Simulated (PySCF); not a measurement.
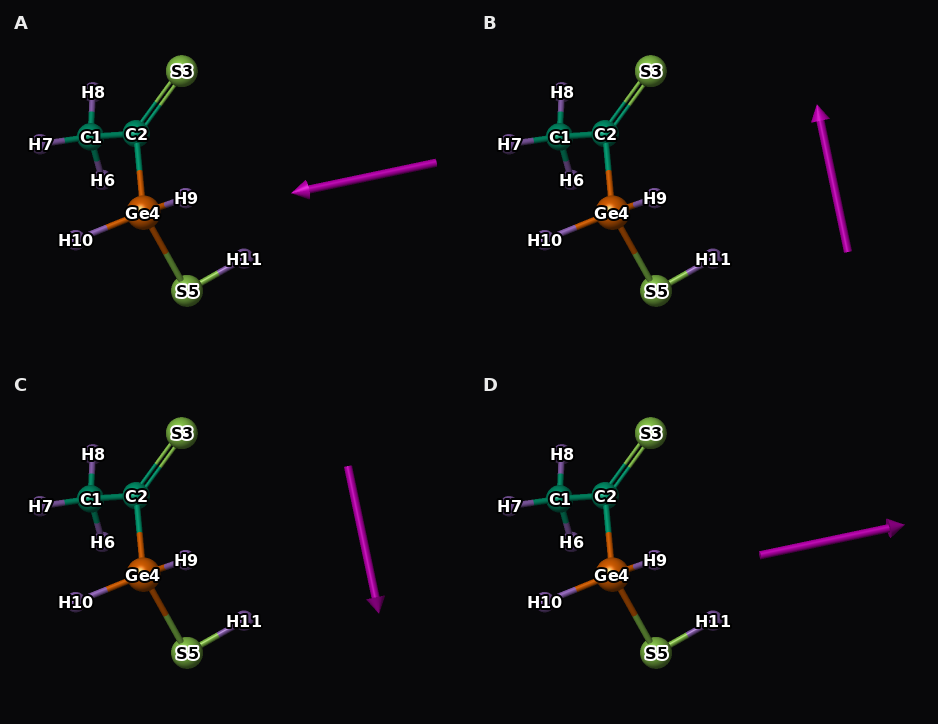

The same molecule four times, each with an arrow. Computed geometry: PBE0-D3(BJ)/def2-SVP optimisation. No frequency run is at hand to confirm it as a minimum. Properties computed with PBE0/STO-3G, gas phase (PySCF 2.14.0).

Which arrow points along the dipole moment, from the negative to the positive end?

Answer. A. The dipole moment is 0.39 D; it points from the side of H11 to the side of H10 (the outermost atoms at the two ends).

Run time: the PBE0/STO-3G NMR shielding run behind this (11 atoms in its input) took 4.6 s of wall time on one thread (processor not recorded).
